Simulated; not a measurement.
BNH$_{4}$ClF: several calculations on one system

Part 1: Relaxation

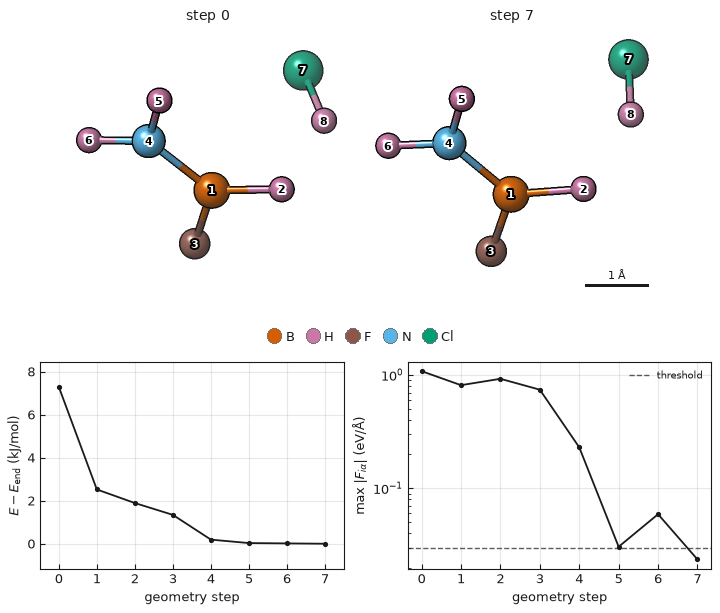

First and last geometry of a relaxation of BNH4ClF, with the history of the run. A ball-and-stick model, seen at a tilt.

The run was meant to prepare an end point of a later path (reaction) calculation, from a guessed geometry; whether the relaxed structure still is that end point isn't judged here.

The calculation used RKS B3LYP-D4/def2-SVP.

The input:
```yaml
crystal:
  periodic: [false, false, false]
  atoms:
    - { symbol: B, position_ang: [-0.098252, -0.139301, -0.084681] }
    - { symbol: H, position_ang: [-0.073294, -0.461962, 1.070881] }
    - { symbol: F, position_ang: [1.051914, 0.190901, -0.680439] }
    - { symbol: "N", position_ang: [-1.282435, -0.18814, -0.812891] }
    - { symbol: H, position_ang: [-2.166507, -0.444462, -0.393081] }
    - { symbol: H, position_ang: [-1.337408, 0.0873, -1.788503] }
    - { symbol: Cl, position_ang: [-0.229815, 2.566411, 1.355151] }
    - { symbol: H, position_ang: [-0.051803, 1.290253, 1.698263] }
basis:
  gaussian: { orbitals: def2-SVP }
hamiltonian:
  xc: b3lyp
  dispersion: d4
relax:
  f_tol: 0.03
  max_steps: 50
```

Command:
```bash
dft run input.yaml --threads 1 --pin off --max-ram 2048MiB --backend cpu --events-out ev --progress --plain --runs-dir out
```

Q: Read the history and describe the run.

A: It converged. Cl7 moves most after the best rigid fit: 0.39 Å. Largest moves by element: Cl 0.39 Å, F 0.20 Å, H 0.17 Å, B 0.11 Å, N 0.07 Å. Some distances before and after: Cl7–H8 1.333 → 1.293 Å, B1–H2 1.200 → 1.212 Å. Over 7 geometry steps the energy falls by 7.29 kJ/mol. The largest force component goes from 1.1 to 0.024 eV/Å. The run took 21 s on 1 thread of Intel(R) Xeon(R) Platinum 8375C CPU @ 2.90GHz (Ice Lake), with other jobs on the host, peak memory 0.17 GiB.

```csv
step,"E − E(0), kJ/mol","largest force component, eV/Å"
0,0.00,1.0796
1,-4.77,0.8123
2,-5.40,0.9246
3,-5.95,0.7412
4,-7.10,0.2302
5,-7.26,0.0305
6,-7.28,0.0591
7,-7.29,0.0236
```

Part 2: Relaxation

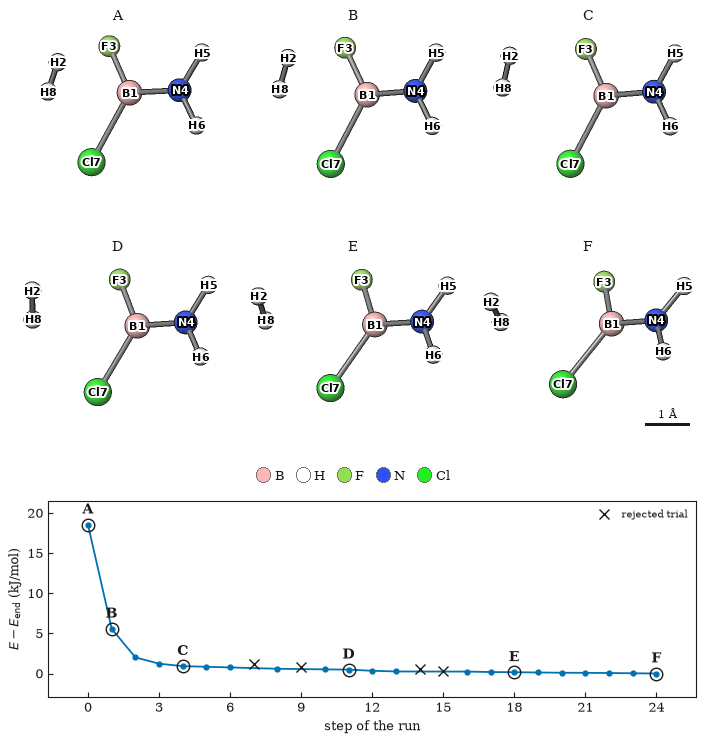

Frames of a relaxation of BNH$_{4}$ClF, marked on the history of the run. Style: ball-and-stick. Shown at a tilt.

The run was meant to prepare an end point of a later path (reaction) calculation, from a guessed geometry; whether the relaxed structure still is that end point isn't judged here.

The calculation used RKS B3LYP-D4/def2-SVP. (no spin polarisation; force threshold 0.03 eV/Å; at most 50 steps)

> What happens along the run?

The atom that moves furthest after the best rigid fit is H2 (1.19 Å). By element the largest moves are H 1.19 Å, F 0.80 Å, B 0.40 Å, Cl 0.23 Å, N 0.20 Å. Some distances before and after: B1–Cl7 1.831 → 1.781 Å, H2–H8 0.717 → 0.760 Å. The energy falls by 18.6 kJ/mol in 20 accepted moves (24 points after the start). Largest force component: 1.8 eV/Å at the start, 0.018 eV/Å at the end. The line search rejected the trial steps at points 7, 9, 14, 15 of the run, counted from 0. The forces were under the threshold at step 8 (counted from 0), but the run went on from there. Cost: 59 s on 1 thread of Intel(R) Xeon(R) Platinum 8375C CPU @ 2.90GHz (Ice Lake), with other jobs on the host, peak memory 0.17 GiB. From step 0 to 1: H2 moves most (0.20 Å), energy −13.0 kJ/mol. From step 1 to 4: H2 moves most (0.37 Å), energy −4.67 kJ/mol. From step 4 to 11: H2 moves most (0.23 Å), energy −0.43 kJ/mol. From step 11 to 18: H2 moves most (0.29 Å), energy −0.33 kJ/mol. From step 18 to 24: F3 moves most (0.27 Å), energy −0.16 kJ/mol.

```csv
step,"E − E(0), kJ/mol","largest force component, eV/Å",note
0,0.00,1.7746,
1,-12.98,0.5188,
2,-16.55,0.3934,
3,-17.33,0.2394,
4,-17.64,0.1006,
5,-17.72,0.0409,
6,-17.80,0.0494,
7,-17.33,0.6653,rejected
8,-17.96,0.0279,
9,-17.74,0.4795,rejected
10,-18.04,0.1254,
11,-18.07,0.1755,
12,-18.22,0.0191,
13,-18.30,0.0384,
14,-18.03,0.3237,rejected
15,-18.25,0.1767,rejected
16,-18.32,0.0161,
17,-18.37,0.0728,
18,-18.40,0.0881,
19,-18.43,0.0594,
20,-18.46,0.0872,
21,-18.47,0.1068,
22,-18.50,0.1008,
23,-18.53,0.0567,
24,-18.56,0.0180,
```

Limits of the set-up: the start holds two separate molecules, 2.4 Å apart at their closest, whose relative position is a soft coordinate.

Part 3: Path

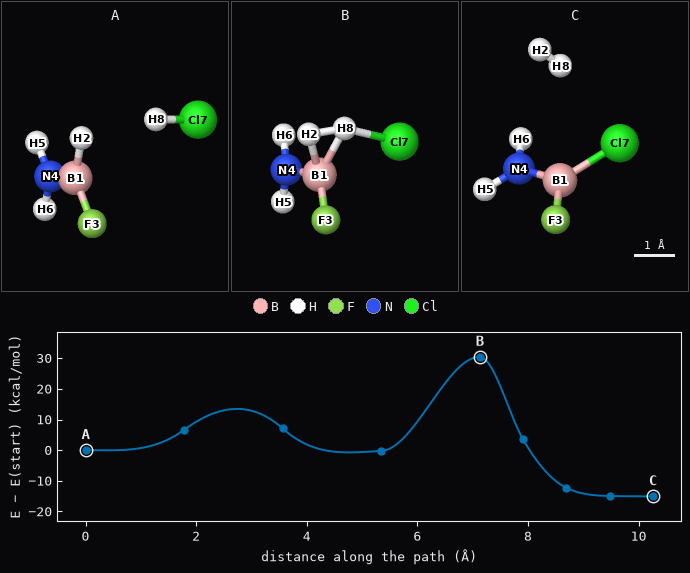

NEB run on BNH4ClF. Images are numbered from 0 (start) to 8 (end). Frames A to C are images 0, 4, 8. The picture is a ball-and-stick view, seen from a free direction.

Theory: RKS B3LYP-D4/def2-SVP. Run with 7 movable images; climbing image; force threshold 0.05 eV/Å; iteration limit 60; starting path through a guess of the saddle point.

Question: Describe the mechanism and the energy profile.

Answer: The energy climbs by 30.4 kcal/mol to image 4 and then falls by 45.5 kcal/mol, so the end point sits at −15.1 kcal/mol. The profile has 2 maxima (images 2, 4) with a dip at image 3 (−0.3 kcal/mol), so the process runs in steps. The path has more than one stage, and so few images may leave a stage unresolved. Breaking: B1–H2 (1.21 → 1.38 at the top → 3.90 Å), Cl7–H8 (1.29 → 1.67 at the top → 2.97 Å). Forming: B1–Cl7 (3.49 → 2.21 at the top → 1.78 Å), H2–H8 (2.01 → 0.96 at the top → 0.76 Å). The band converged in 33 iterations. The largest component of the band force went from 12 to 0.045 eV/Å. The climbing image converged on the top of the path. Its vibrational analysis gives one imaginary mode (897i cm⁻¹), as a transition state must have.
